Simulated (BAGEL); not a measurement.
# SiNH4O2 (SMILES N[Si](O)O) at UHF/cc-pVDZ (density fitting with qzvpp-jkfit)

Aim: the electronic atomisation energy of SiNH4O2 at UHF/cc-pVDZ (density fitting with qzvpp-jkfit), from 5 runs. 

The results are computed with BAGEL 1.2.2.

14 further runs of the same task are left out: 14 set aside as unsound or not needed.

### Step 1. The molecule

SiNH4O2: 8 atoms, total charge 0, spin state doublet. SMILES: `N[Si](O)O`. The shape is that of a PBE0-D4/def2-TZVP optimisation. This is one conformer, not always the lowest.

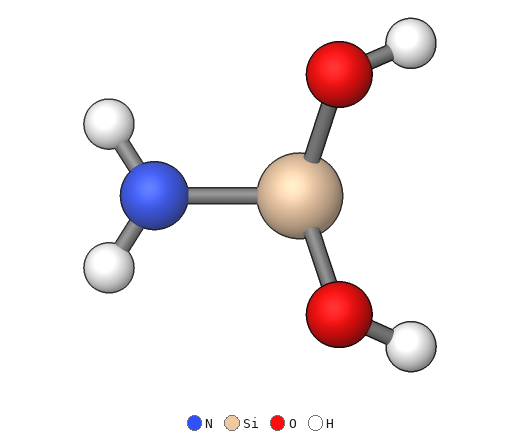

The structure, seen from a chosen angle (nitrogen blue, silicon light orange, oxygen red, hydrogen white).

### Step 2. The energy at UHF/cc-pVDZ (density fitting with qzvpp-jkfit)

File input.json:

```json
{ "bagel": [

{
  "title": "molecule",
  "basis": "cc-pvdz.json",
  "df_basis": "qzvpp-jkfit",
  "angstrom": "true",
  "geometry": [
    { "atom": "N", "xyz": [   -0.498000,    1.267000,    0.129300 ] },
    { "atom": "Si", "xyz": [    0.096000,   -0.243600,   -0.376000 ] },
    { "atom": "O", "xyz": [    1.641600,   -0.288300,    0.202600 ] },
    { "atom": "O", "xyz": [   -0.956500,   -1.334700,    0.277900 ] },
    { "atom": "H", "xyz": [    0.071200,    2.094000,    0.065100 ] },
    { "atom": "H", "xyz": [   -1.483600,    1.467400,    0.110500 ] },
    { "atom": "H", "xyz": [    2.250900,   -0.848000,   -0.280900 ] },
    { "atom": "H", "xyz": [   -1.029400,   -2.171000,   -0.184200 ] }
  ]
},
{
  "title": "uhf",
  "nopen": 1
},
{
  "title": "print",
  "file": "orbitals.molden",
  "orbitals": "true"
}

]}
```

The basis set cc-pVDZ is read from a file made from the Basis Set Exchange's data (not shown).

Launch:

```sh
$ BAGEL_NUM_THREADS=1 BAGEL input.json > input.out
```

Output:

```text
* using 1 threads per process

  ===============================================================
  ===============================================================

  *** Geometry ***

  { "atom" : "N", "xyz" : [     -0.941084,      2.394283,      0.244342 ] },
  { "atom" : "Si", "xyz" : [      0.181414,     -0.460337,     -0.710537 ] },
  { "atom" : "O", "xyz" : [      3.102174,     -0.544808,      0.382859 ] },
  { "atom" : "O", "xyz" : [     -1.807523,     -2.522217,      0.525155 ] },
  { "atom" : "H", "xyz" : [      0.134549,      3.957087,      0.123021 ] },
  { "atom" : "H", "xyz" : [     -2.803598,      2.772984,      0.208815 ] },
  { "atom" : "H", "xyz" : [      4.253585,     -1.602488,     -0.530824 ] },
  { "atom" : "H", "xyz" : [     -1.945284,     -4.102595,     -0.348088 ] },

  Number of auxiliary basis functions:      431

  Since a DF basis is specified, we compute 2- and 3-index integrals:
    o Being stored without compression. Storage requirement is 0.022 GB

  Number of basis functions:       80
  Number of electrons      :       41

    * METHOD: MOLECULE                             0.18

  *** Open-shell HF ***

  === Nuclear Repulsion ===
   176.8424052368

      * DIIS with orbital gradients will be used.

  === UHF iteration (cc-pvdz.json) ===
      0       -495.07030507          0.04759755           0.11
      1       -495.35396171          0.03259950           0.11
      2       -495.45552512          0.01899191           0.11
      3       -495.51544684          0.00128597           0.11
      4       -495.51629329          0.00051866           0.12
      5       -495.51642129          0.00016673           0.11
      6       -495.51644950          0.00005743           0.11
      7       -495.51645627          0.00002477           0.11
      8       -495.51645800          0.00000870           0.11
      9       -495.51645829          0.00000358           0.11
     10       -495.51645833          0.00000169           0.11
     11       -495.51645834          0.00000078           0.11
     12       -495.51645834          0.00000036           0.11
     13       -495.51645834          0.00000017           0.11
     14       -495.51645834          0.00000007           0.11
     15       -495.51645834          0.00000003           0.11
     16       -495.51645834          0.00000001           0.11
     17       -495.51645834          0.00000000           0.11
    * SCF iteration converged.

    * S^2 (UHF) is 0.7547

    * Permanent dipole moment:
           (   -0.063638,     0.224892,     0.965587) a.u.

    * METHOD: UHF                                  2.11

    * METHOD: PRINT                                0.01

  ===============================================================
```

Run time: 2.5 s. Hardware: 1 thread of Arm Neoverse V2, shared host; peak memory 0.099 GiB.

### Step 3. The H atom

File calc.json:

```json
{ "bagel" : [

{
  "title" : "molecule",
  "basis" : "cc-pvdz.json",
  "df_basis" : "qzvpp-jkfit",
  "angstrom" : true,
  "geometry" : [
    { "atom" : "H", "xyz" : [       0.000000,       0.000000,       0.000000 ] }
  ]
},

{ "title" : "uhf", "nopen" : 1 },

{ "title" : "print", "file" : "orbitals.molden", "orbitals" : true }

]}
```

The basis set cc-pVDZ is read from a file made from the Basis Set Exchange's data (not shown).

Launch:

```sh
$ BAGEL_NUM_THREADS=1 BAGEL calc.json > calc.out
```

Output:

```text
* using 1 threads per process

  ===============================================================
  ===============================================================

  *** Geometry ***

  { "atom" : "H", "xyz" : [      0.000000,      0.000000,      0.000000 ] },

  Number of auxiliary basis functions:       18

  Since a DF basis is specified, we compute 2- and 3-index integrals:
    o Being stored without compression. Storage requirement is 0.000 GB

  Number of basis functions:        5
  Number of electrons      :        1

    * METHOD: MOLECULE                             0.01

  *** Open-shell HF ***

  === Nuclear Repulsion ===
     0.0000000000

      * DIIS with orbital gradients will be used.

  === UHF iteration (cc-pvdz.json) ===
      0         -0.48776147          0.02127267           0.00
      1         -0.49773775          0.00783822           0.00
      2         -0.49907249          0.00286837           0.00
      3         -0.49927840          0.00000000           0.00
    * SCF iteration converged.

    * S^2 (UHF) is 0.7500

    * Permanent dipole moment:
           (    0.000000,    -0.000000,     0.000000) a.u.

    * METHOD: UHF                                  0.01

    * METHOD: PRINT                                0.00

  ===============================================================
```

Run time: 0.18 s. Hardware: 1 thread of Arm Neoverse V2, shared host.

### Step 4. The N atom

File hf.json:

```json
{ "bagel": [

{
  "title": "molecule",
  "basis": "cc-pvdz.json",
  "df_basis": "qzvpp-jkfit",
  "angstrom": "true",
  "geometry": [
    { "atom": "N", "xyz": [    0.000000,    0.000000,    0.000000 ] }
  ]
},
{ "title": "uhf", "nopen": 3 },
{ "title": "print", "file": "orbitals.molden", "orbitals": "true" }

]}
```

The basis set cc-pVDZ is read from a file made from the Basis Set Exchange's data (not shown).

Run the same way, it converges to -54.39111 Eh (log not shown).

### Step 5. The O atom

File input.json:

```json
{ "bagel" : [

{
  "title" : "molecule",
  "basis" : "cc-pvdz.json",
  "df_basis" : "qzvpp-jkfit",
  "angstrom" : true,
  "geometry" : [
    { "atom" : "O", "xyz" : [       0.000000,       0.000000,       0.000000 ] }
  ]
},

{ "title" : "uhf", "nopen" : 2 },

{ "title" : "print", "file" : "orbitals.molden", "orbitals" : true }

]}
```

The basis set cc-pVDZ is read from a file made from the Basis Set Exchange's data (not shown).

Run the same way, it converges to -74.79215 Eh (log not shown).

### Step 6. The Si atom

File calc.json:

```json
{ "bagel": [

{
  "title": "molecule",
  "basis": "cc-pvdz.json",
  "df_basis": "qzvpp-jkfit",
  "angstrom": true,
  "geometry": [
    { "atom": "Si", "xyz": [    0.000000,    0.000000,    0.000000 ] }
  ]
},
{
  "title": "uhf",
  "nopen": 2
},
{
  "title": "print",
  "file": "orbitals.molden",
  "orbitals": true
}

]}
```

The basis set cc-pVDZ is read from a file made from the Basis Set Exchange's data (not shown).

Run the same way, it converges to -288.85008 Eh (log not shown).

### Step 7. Summary of results

At UHF/cc-pVDZ (density fitting with qzvpp-jkfit):

| quantity | value |
| --- | --- |
| molecule: total energy | -495.51646 Eh |
| molecule: dipole moment | 2.53 D |
| molecule: ⟨S²⟩ | 0.755 |
| H atom: total energy | -0.49928 Eh |
| H atom: dipole moment | 0.00 D |
| H atom: ⟨S²⟩ | 0.750 |
| N atom: total energy | -54.39111 Eh |
| N atom: dipole moment | 0.00 D |
| N atom: ⟨S²⟩ | 3.754 |
| O atom: total energy | -74.79215 Eh |
| O atom: dipole moment | 0.00 D |
| O atom: ⟨S²⟩ | 2.004 |
| Si atom: total energy | -288.85008 Eh |
| Si atom: dipole moment | 0.00 D |
| Si atom: ⟨S²⟩ | 2.011 |
| electronic atomisation energy | 18.881 eV |

Taking the molecule apart into free atoms costs 18.88 eV (435 kcal/mol), before zero-point energy and without spin-orbit coupling. Hartree–Fock lacks the correlation of the bonding pairs, which as a rule makes this value much too low; in minimal bases other errors can mask that.
